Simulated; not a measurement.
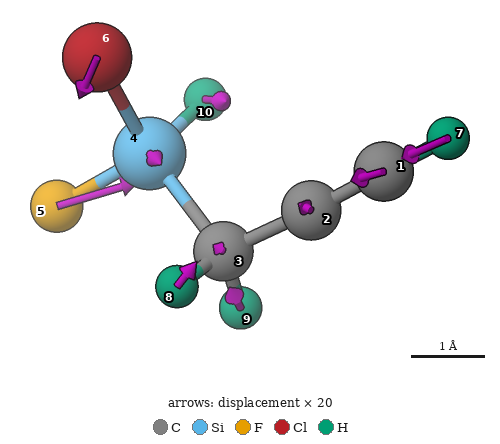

A relaxation of C3H4ClFSi. The starting structure is drawn; purple arrows show the displacements, 20 times their true length. The two geometries are superimposed by the best rigid fit.

Style: ball-and-stick. Shown at a tilt.

The start comes from PBE-D4/def2-SVP.

Computed with RKS PBE0-D4/def2-TZVP. Set-up: force threshold 0.005 eV/Å; at most 150 steps.

### Describe the change and its energy.

The energy falls by 2.10 kcal/mol in 9 accepted moves (10 points after the start). Largest force component: 1.5 eV/Å at the start, 0.0028 eV/Å at the end. The line search rejected the trial step at point 5 of the run, counted from 0. F5 moves most after the best rigid fit: 0.059 Å. By element the largest moves are F 0.059 Å, H 0.055 Å, Cl 0.038 Å, C 0.036 Å, Si 0.018 Å. Near-neighbour distances that change, for instance: Si4–F5 1.636 → 1.592 Å, Si4–Cl6 2.064 → 2.035 Å, C1–C2 1.223 → 1.200 Å, C3–Si4 1.890 → 1.869 Å.

Timing: the PBE0-D4/def2-TZVP relaxation behind this (10 atoms in its input) took 20 s (wall time) on 4 threads of AMD EPYC 9R45. Launch command: `dft run in.yaml --threads 4 --pin off --events-out ev --progress --plain --max-ram 10444MiB`. The host was shared, and the program was a development build.
